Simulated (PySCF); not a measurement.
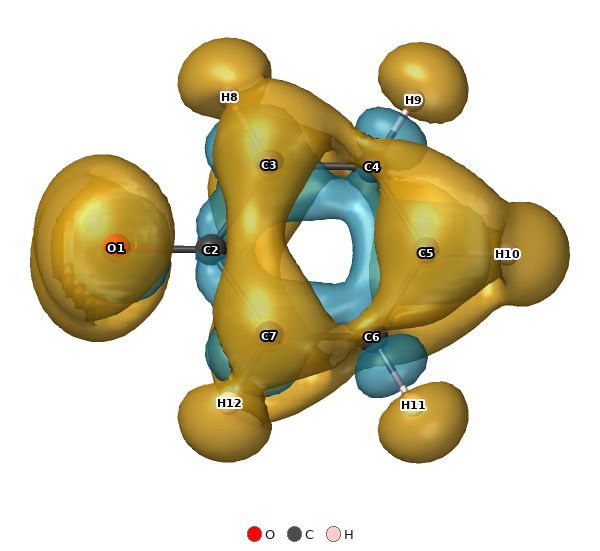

Figure. C6H5O, charge −1, SMILES `[O-]c1ccccc1`. Fukui function f⁻ = ρ(N) − ρ(N−1) at fixed geometry, surfaces at ±0.01 e/Å³ (yellow positive, teal negative).

Method: PBE/6-31+G*; geometry: GFN2-xTB; program: PySCF. The highest occupied Kohn–Sham orbital has positive energy, a self-interaction fault of such functionals for anions. No frequency check shows the geometry to be a minimum.

Input script:

```python
import numpy as np
from pyscf import gto, scf, dft
from pyscf.scf import atom_ks, atom_hf
from scipy.linalg import block_diag

def solve(mol, dm0=None, hcore=None):
    mf = (dft.UKS if mol.spin else dft.RKS)(mol, xc='pbe')
    mf.grids.level = 3
    mf = mf.density_fit(auxbasis='def2-universal-jkfit')
    mf.conv_tol, mf.max_cycle = 1e-8, 80
    if hcore is not None:
        mf.get_hcore = lambda *args: hcore
    mf.kernel(dm0)
    if not mf.converged:
        mf = mf.newton().run(mf.mo_coeff, mf.mo_occ, max_cycle=30)
    assert mf.converged, 'SCF not converged'
    return mf

mol = gto.M(atom='''
O      2.32393     0.00004     0.00000
C      1.06266    -0.00001     0.00000
C      0.28437    -1.20238     0.00000
C     -1.08794    -1.19248     0.00000
C     -1.80183    -0.00001     0.00000
C     -1.08799     1.19243     0.00000
C      0.28431     1.20239     0.00000
H      0.81944    -2.14719     0.00000
H     -1.63223    -2.13651     0.00000
H     -2.88713     0.00003     0.00000
H     -1.63233     2.13644     0.00000
H      0.81935     2.14722     0.00000
''', basis='6-31+g*', charge=-1, spin=0, verbose=4)
mf = solve(mol)
out = dict(e0=mf.e_tot, dm0=mf.make_rdm1(), c=mf.mo_coeff, occ=mf.mo_occ, eps=mf.mo_energy)
for name, dq, spin in [('cation', 1, 1)]:
    ion = mol.copy().set(charge=mol.charge + dq, spin=spin).build()
    mi = solve(ion)
    if spin and dq > 0 and mol.nao < 130:
        c, _, stable, _ = mi.stability(return_status=True)
        if not stable:
            mi = solve(ion, mi.make_rdm1(c, mi.mo_occ))
    print(name, 'vertical energy change / eV', (mi.e_tot - mf.e_tot) * 27.211386)
    out.update({'e_' + name: mi.e_tot, 'dm_' + name: mi.make_rdm1(), 's2_' + name: mi.spin_square()[0], 'eps_' + name: mi.mo_energy, 'occ_' + name: mi.mo_occ})
# spherically averaged free atoms, for the promolecule
atm = atom_ks.get_atm_nrks(mol, xc='pbe')
pro = block_diag(*[(atm[a[0]][2] * atm[a[0]][3]) @ atm[a[0]][2].T for a in mol._atom])
np.savez('result.npz', pro=pro, **out)
```

Command:

```sh
OMP_NUM_THREADS=1 python input.py
```

The run took 72 s on 1 thread of Arm Neoverse V2 (shared host), peak memory 0.55 GiB.

Partitions, critical points and surface values were worked out afterwards from this run's density.

**On which atoms does the density change most on removal of an electron?**

f⁻ (Hirshfeld-condensed) is largest on O1 (0.22) and C5 (0.14); the vertical detachment energy is 2.18 eV (the stability of the neutral species's solution wasn't checked). Condensed values hint at sites of electrophilic attack but needn't mark the atom that reacts. Orbital relaxation makes it negative in places (0.18 e in all).

```csv
atom,f⁻,charge
O1,+0.22,−0.45
C2,+0.07,+0.01
C3,+0.10,−0.13
C4,+0.07,−0.11
C5,+0.14,−0.15
C6,+0.07,−0.11
C7,+0.10,−0.13
H8,+0.05,+0.01
H9,+0.04,+0.01
H10,+0.06,0.00
H11,+0.04,+0.01
H12,+0.05,+0.01
```
